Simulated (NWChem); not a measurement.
## Single-point calculation, with input and output: C2H8SSi2

System: C2H8SSi2.
Method: SVWN5/6-31+G*, RKS (NWChem 7.3.0).

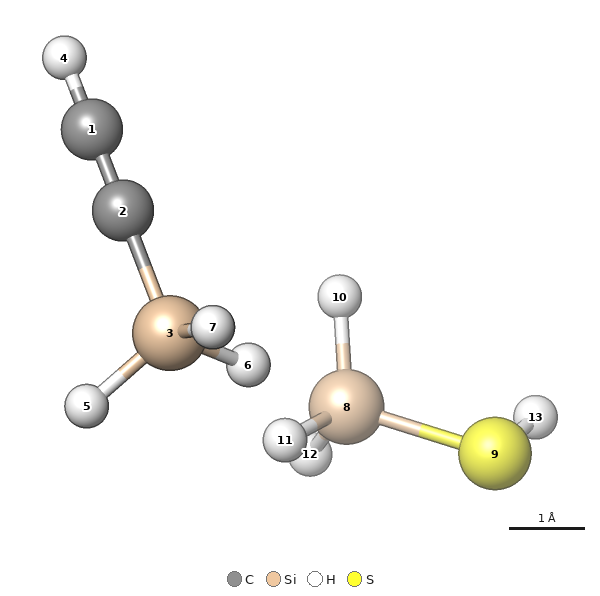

Fig. 1: The structure as given in the input (ball-and-stick view, seen at a tilt; atoms are numbered from 1 in the order of the input). Bond lengths as drawn: C–C 1.21 Å, C–H 1.07 Å, C–Si 1.82 Å, H–S 1.34 Å, H–Si 1.48 Å and S–Si 2.14 Å.

## The input
```
START m1
TITLE "C2H8SSi2"
memory stack 880 mb heap 220 mb global 1100 mb
GEOMETRY units bohr noautosym nocenter noautoz
  C  -1.11391796 -3.51812202  0.33771296
  C  -0.42945916 -1.35457458  0.13022103
  Si  0.60667768  1.91616339 -0.18385145
  H  -1.71919724 -5.43071383  0.52120536
  H  -0.19513312  2.90637988 -2.68055761
  H  -0.54888985  3.45402251  1.85459612
  H   3.39988186  2.02690134  0.02061691
  Si -4.96820337  5.58604932  5.36427106
  S  -3.02856957  7.96016894  7.99340923
  H  -5.10148575  2.93321399  6.26944988
  H  -3.44540536  5.71999311  3.01740129
  H  -7.57337980  6.50421055  4.86989981
  H  -4.67552258  7.56765393  9.88570538
END
BASIS spherical bse
  C library 6-31+G*
  Si library 6-31+G*
  H library 6-31+G*
  S library 6-31+G*
END
DFT
  xc slater vwn_5
  mult 1
  grid fine
  convergence energy 1e-08
  iterations 100
  mulliken
  print low
END
TASK dft energy
```

Command:
```bash
nwchem m1.nw > m1.out
```

## Log
```
Northwest Computational Chemistry Package (NWChem) 7.3.0
             --------------------------------------------------------

           Job information
           ---------------

    nwchem branch   = 7.3.0
    use scalapack   = T
    input           = m1.nw
    prefix          = m1.
    data base       = ./m1.db
    status          = startup
    nproc           =        1

           Memory information
           ------------------

    heap     =     28835834 doubles =      220.0 Mbytes
    stack    =    115343359 doubles =      880.0 Mbytes
    global   =    144179200 doubles =     1100.0 Mbytes (distinct from heap & stack)
    total    =    288358393 doubles =     2200.0 Mbytes
    verify   = yes
    hardfail = no

           Directory information
           ---------------------

  0 permanent = .
  0 scratch   = .

                                NWChem Input Module
                                -------------------

                                     C2H8SSi2
                                     --------

                             Geometry "geometry" -> ""
                             -------------------------

 Output coordinates in a.u. (scale by  1.000000000 to convert to a.u.)

  No.       Tag          Charge          X              Y              Z
 ---- ---------------- ---------- -------------- -------------- --------------
    1 C                    6.0000    -1.11391796    -3.51812202     0.33771296
    2 C                    6.0000    -0.42945916    -1.35457458     0.13022103
    3 Si                  14.0000     0.60667768     1.91616339    -0.18385145
    4 H                    1.0000    -1.71919724    -5.43071383     0.52120536
    5 H                    1.0000    -0.19513312     2.90637988    -2.68055761
    6 H                    1.0000    -0.54888985     3.45402251     1.85459612
    7 H                    1.0000     3.39988186     2.02690134     0.02061691
    8 Si                  14.0000    -4.96820337     5.58604932     5.36427106
    9 S                   16.0000    -3.02856957     7.96016894     7.99340923
   10 H                    1.0000    -5.10148575     2.93321399     6.26944988
   11 H                    1.0000    -3.44540536     5.71999311     3.01740129
   12 H                    1.0000    -7.57337980     6.50421055     4.86989981
   13 H                    1.0000    -4.67552258     7.56765393     9.88570538

      Atomic Mass
      -----------

      C                 12.000000
      Si                27.976930
      H                  1.007825
      S                 31.972070

 Effective nuclear repulsion energy (a.u.)     270.6468382641

            Nuclear Dipole moment (a.u.)
            ----------------------------
        X                 Y               Z
 ---------------- ---------------- ----------------
  -138.6378673400   228.8391628600   226.9863433000

            XYZ format geometry
            -------------------
    13
 geometry
 C                    -0.58946004    -1.86171013     0.17871002
 C                    -0.22726002    -0.71681005     0.06891001
 Si                    0.32104003     1.01399007    -0.09729000
 H                    -0.90976007    -2.87381020     0.27581002
 H                    -0.10326001     1.53799011    -1.41849010
 H                    -0.29046002     1.82779013     0.98141007
 H                     1.79914013     1.07259008     0.01091000
 Si                   -2.62906019     2.95601021     2.83865020
 S                    -1.60265011     4.21234030     4.22993031
 H                    -2.69959019     1.55219011     3.31765024
 H                    -1.82323013     3.02689022     1.59674011
 H                    -4.00766029     3.44188025     2.57704018
 H                    -2.47418018     4.00463029     5.23129038

 ==============================================================================
                                internuclear distances
 ------------------------------------------------------------------------------
       center one      |      center two      | atomic units |       a.u.
 ------------------------------------------------------------------------------
    2 C                |   1 C                |     2.27870  |     2.27870
    3 Si               |   2 C                |     3.44528  |     3.44528
    4 H                |   1 C                |     2.01446  |     2.01446
    5 H                |   3 Si               |     2.80303  |     2.80303
    6 H                |   3 Si               |     2.80279  |     2.80279
    7 H                |   3 Si               |     2.80287  |     2.80287
    9 S                |   8 Si               |     4.03869  |     4.03869
   10 H                |   8 Si               |     2.80618  |     2.80618
   11 H                |   8 Si               |     2.80083  |     2.80083
   12 H                |   8 Si               |     2.80613  |     2.80613
   13 H                |   9 S                |     2.53915  |     2.53915
 ------------------------------------------------------------------------------
                         number of included internuclear distances:         11
 ==============================================================================

 ==============================================================================
                                 internuclear angles
 ------------------------------------------------------------------------------
        center 1       |       center 2       |       center 3       |  degrees
 ------------------------------------------------------------------------------
    2 C                |   1 C                |   4 H                |   179.99
    1 C                |   2 C                |   3 Si               |   179.98
    2 C                |   3 Si               |   5 H                |   109.30
    2 C                |   3 Si               |   6 H                |   109.31
    2 C                |   3 Si               |   7 H                |   109.30
    5 H                |   3 Si               |   6 H                |   109.64
    5 H                |   3 Si               |   7 H                |   109.64
    6 H                |   3 Si               |   7 H                |   109.64
    9 S                |   8 Si               |  10 H                |   111.63
    9 S                |   8 Si               |  11 H                |   104.85
    9 S                |   8 Si               |  12 H                |   111.61
   10 H                |   8 Si               |  11 H                |   109.96
   10 H                |   8 Si               |  12 H                |   108.79
   11 H                |   8 Si               |  12 H                |   109.97
    8 Si               |   9 S                |  13 H                |    94.75
 ------------------------------------------------------------------------------
                            number of included internuclear angles:         15
 ==============================================================================

                      Basis "ao basis" -> "" (spherical)
                      -----
  [basis functions not shown]

 Summary of "ao basis" -> "" (spherical)
 ------------------------------------------------------------------------------
       Tag                 Description            Shells   Functions and Types
 ---------------- ------------------------------  ------  ---------------------
 C                          6-31+G*                  8       18   4s3p1d
 Si                         6-31+G*                 10       22   5s4p1d
 H                          6-31+G*                  2        2   2s
 S                          6-31+G*                 10       22   5s4p1d

                                 NWChem DFT Module
                                 -----------------

                                     C2H8SSi2

  Caching 1-el integrals
   Time after variat. SCF:      0.5

     ---------------------------------------------
      Total Density - Mulliken Population Analysis
     ---------------------------------------------

    Atom       Charge   Shell Charges
 -----------   ------   -------------------------------------------------------
    1 C    6     6.10   2.00  0.76  1.86  0.62  0.87 -0.08  0.05  0.03
    2 C    6     6.54   2.00  0.76  1.95  0.77  0.80  0.08  0.16  0.03
    3 Si  14    13.52   2.00  2.00  5.97  0.98  1.75  0.27  0.36 -0.01  0.06  0.13
    4 H    1     0.68   0.42  0.26
    5 H    1     1.05   0.47  0.58
    6 H    1     1.06   0.47  0.60
    7 H    1     1.05   0.47  0.58
    8 Si  14    13.60   2.00  2.00  5.97  0.97  1.68  0.33  0.42  0.03  0.07  0.13
    9 S   16    16.49   2.00  2.00  5.98  1.32  3.16  0.55  1.47 -0.05  0.02  0.03
   10 H    1     1.06   0.47  0.58
   11 H    1     1.06   0.47  0.59
   12 H    1     1.06   0.47  0.59
   13 H    1     0.74   0.39  0.34
   Time prior to 1st pass:      0.5

           Memory utilization after 1st SCF pass:
           Heap Space remaining (MW):        0.00                1348
          Stack Space remaining (MW):      115.34           115342380

   convergence    iter        energy       DeltaE   RMS-Dens  Diis-err    time
 ---------------- ----- ----------------- --------- --------- ---------  ------
 d= 0,ls=0.0,diis     1  -1053.5136605575 -1.32D+03  3.11D-02  7.64D-01     2.4
 d= 0,ls=0.0,diis     2  -1053.5330390992 -1.94D-02  1.49D-02  3.05D-01     3.9
 d= 0,ls=0.0,diis     3  -1053.5408259638 -7.79D-03  9.45D-03  3.10D-01     5.5
 d= 0,ls=0.0,diis     4  -1053.5713769409 -3.06D-02  2.83D-03  9.05D-02     7.0
 d= 0,ls=0.0,diis     5  -1053.5840666520 -1.27D-02  5.46D-04  1.40D-03     8.6
  Resetting Diis
 d= 0,ls=0.0,diis     6  -1053.5842868253 -2.20D-04  2.56D-04  9.14D-05    10.1
 d= 0,ls=0.0,diis     7  -1053.5843030494 -1.62D-05  7.89D-05  3.83D-06    11.7
 d= 0,ls=0.0,diis     8  -1053.5843022649  7.85D-07  3.07D-05  8.60D-06    13.2
 d= 0,ls=0.0,diis     9  -1053.5843036150 -1.35D-06  1.31D-05  8.30D-07    14.8
 d= 0,ls=0.0,diis    10  -1053.5843037230 -1.08D-07  2.49D-06  4.69D-08    16.3
 d= 0,ls=0.0,diis    11  -1053.5843037295 -6.60D-09  6.61D-07  1.05D-09    17.9

         Total DFT energy =    -1053.584303729550
      One electron energy =    -1998.044501805488
           Coulomb energy =      750.500213429963
    Exchange-Corr. energy =      -76.686853618090
 Nuclear repulsion energy =      270.646838264065

 Numeric. integr. density =       63.999998533643

     Total iterative time =     17.3s

     ---------------------------------------------
      Total Density - Mulliken Population Analysis
     ---------------------------------------------

    Atom       Charge   Shell Charges
 -----------   ------   -------------------------------------------------------
    1 C    6     5.84   2.00  0.69  2.01  0.58  0.82 -0.30  0.03  0.02
    2 C    6     6.57   2.00  0.68  2.01  0.78  0.55  0.33  0.21  0.02
    3 Si  14    13.79   2.00  2.00  5.95  1.05  2.11  0.22  0.25 -0.01  0.05  0.16
    4 H    1     0.74   0.49  0.25
    5 H    1     1.01   0.48  0.53
    6 H    1     1.03   0.48  0.56
    7 H    1     1.01   0.48  0.53
    8 Si  14    13.90   2.00  2.00  5.95  1.05  2.03  0.29  0.33  0.04  0.07  0.15
    9 S   16    16.22   2.00  2.00  5.96  1.37  3.12  0.53  1.18 -0.03  0.05  0.04
   10 H    1     1.00   0.48  0.52
   11 H    1     1.01   0.48  0.53
   12 H    1     1.01   0.48  0.53
   13 H    1     0.86   0.47  0.39

     -------------------------------------------
      Total Density - Lowdin Population Analysis
     -------------------------------------------

    Atom       Charge   Shell Charges
 -----------   ------   -------------------------------------------------------
    1 C    6     6.21   1.99  0.55  1.79  0.40  1.17  0.08  0.19  0.05
    2 C    6     6.37   1.99  0.55  1.78  0.41  1.23  0.10  0.27  0.05
    3 Si  14    13.82   2.00  1.98  5.88  0.65  1.77  0.30  0.77  0.09  0.18  0.20
    4 H    1     0.76   0.45  0.31
    5 H    1     0.95   0.46  0.48
    6 H    1     0.95   0.46  0.48
    7 H    1     0.95   0.46  0.48
    8 Si  14    13.98   2.00  1.98  5.88  0.71  1.78  0.33  0.82  0.11  0.19  0.20
    9 S   16    16.32   2.00  1.99  5.89  1.08  2.81  0.52  1.59  0.11  0.27  0.05
   10 H    1     0.96   0.47  0.49
   11 H    1     0.95   0.46  0.49
   12 H    1     0.97   0.47  0.50
   13 H    1     0.82   0.46  0.37

 Task  times  cpu:       17.9s     wall:       17.9s
 Total times  cpu:       17.9s     wall:       17.9s
```

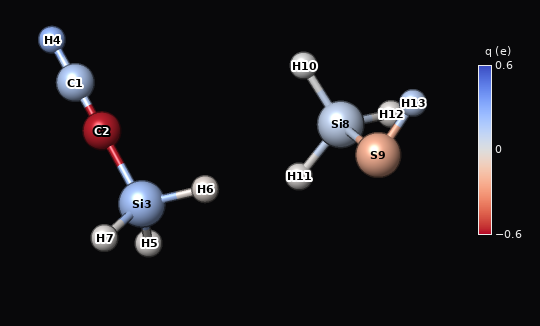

Fig. 2: Mulliken charges, as the colour of each atom (ball-and-stick view, seen at a tilt; atoms are numbered from 1 in the order of the input). By element: C −0.57 to +0.16, Si +0.10 to +0.21, H −0.03 to +0.26 and S −0.22 e.

## Results in brief

| quantity | value |
| --- | --- |
| outcome | converged |
| total energy | −1053.584304 hartree |
| hardware | 1 thread of AMD EPYC (Zen 5), 16 GiB of memory available, shared host |
| wall time | 19 s |
| peak memory | 0.13 GiB |
